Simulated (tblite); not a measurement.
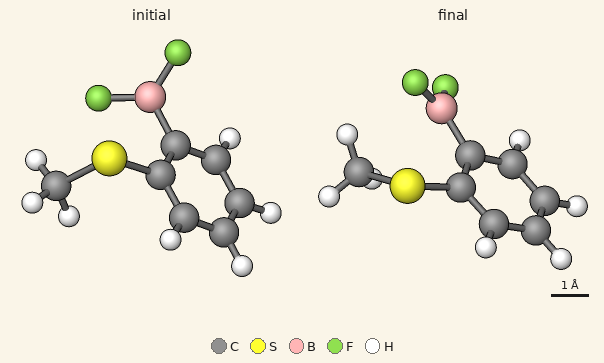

The structure of C₇H₇BF₂S before (left) and after (right) a relaxation, at one scale.

The picture is a ball-and-stick view, seen at a tilt.

Computed with GFN2-xTB geometry optimisation, gas phase in tblite. 

Q: What changed between the two?

A: An F atom moves most after the best rigid fit: 1.87 Å. By element the largest moves are F 1.87 Å, H 1.20 Å, S 0.77 Å, C 0.47 Å, B 0.45 Å. Near-neighbour distances that change, for instance: B–F 1.457 → 1.324 Å, B–F 1.434 → 1.321 Å, C–H 1.125 → 1.085 Å, C–S 1.793 → 1.768 Å. Bond angles that change, for instance: F–B–F 124.2° → 112.9°, C–B–F 117.8° → 125.8°, C–B–F 115.9° → 121.1°. Among other motions, torsion angles change about B–C by about 85°, C–S by about 50°. The energy falls by 1.011 eV in 225 geometry steps.

The GFN2-xTB geometry optimisation behind this (18 atoms in its input) needed 3.4 s of wall time on one thread of Arm Neoverse N1, with a peak memory of 0.18 GiB. The host was shared with other jobs.
